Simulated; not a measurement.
The input:

```
crystal:
  lattice:
    - [4.2271108663, 0.0, 0.0]
    - [0.0, 4.2271108663, 0.0]
    - [0.0, 0.0, 5.9690782546]
  atoms:
    - { symbol: Cd, position: [0.5, 0.0, 0.7620797457] }
    - { symbol: Cd, position: [0.0, 0.5, 0.2379202543] }
    - { symbol: Se, position: [0.0, 0.0, 0.5] }
    - { symbol: S, position: [0.5, 0.5, 0.0] }
kpoints:
  mp_grid: { grid: [8, 8, 6] }
  band_path:
    path:
      - [0.0, 0.0, 0.0]
      - [0.0, 0.5, 0.0]
      - [0.5, 0.5, 0.0]
      - [0.0, 0.0, 0.5]
      - [0.0, 0.5, 0.5]
      - [0.5, 0.5, 0.5]
    npoints: 1
hamiltonian:
  xc: r2scan
  dispersion: rvv10
scf:
  occupations: { method: fermi_dirac, width: 0.03 }
  n_extra_bands: 5
output:
  forces: true
  stress: true
  eigenvalues: true
```

Command:
```bash
dft run input.yaml --threads 2 --pin off --max-ram 2211MiB --backend cpu --events-out ev --progress --plain --runs-dir out
```

What will the density of states look like?

There is a gap; over the k points computed it is 1.21 eV (direct among those points). The upper group of valence states starts about 4.5 eV under the valence-band top (which lies at −0.6 eV on this axis), with a gap beneath it; it holds about 12 electrons a cell.

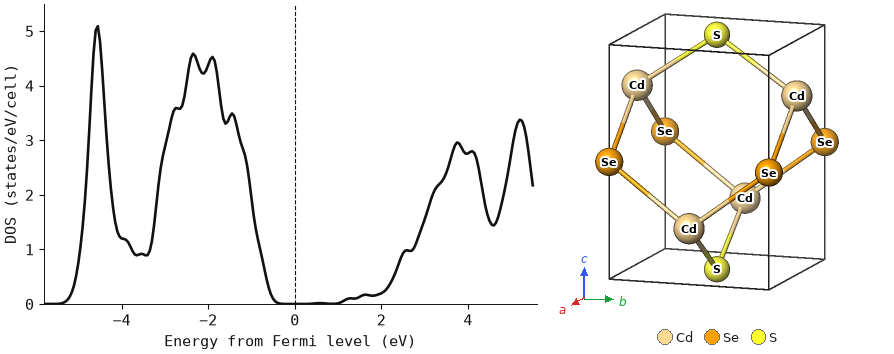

Density of states, beside the structure. Energies are counted from the Fermi level. The curve is built from the levels of the k mesh with Gaussians 0.3 eV wide, which also blur the band edges.

The r2SCAN+rVV10 single point behind this (4 atoms in its input) took 74 s on 2 threads of Intel Xeon at 2.5 GHz (Skylake/Cascade Lake), with a peak memory of 0.74 GiB. The host was shared with other jobs. The program was a development build.
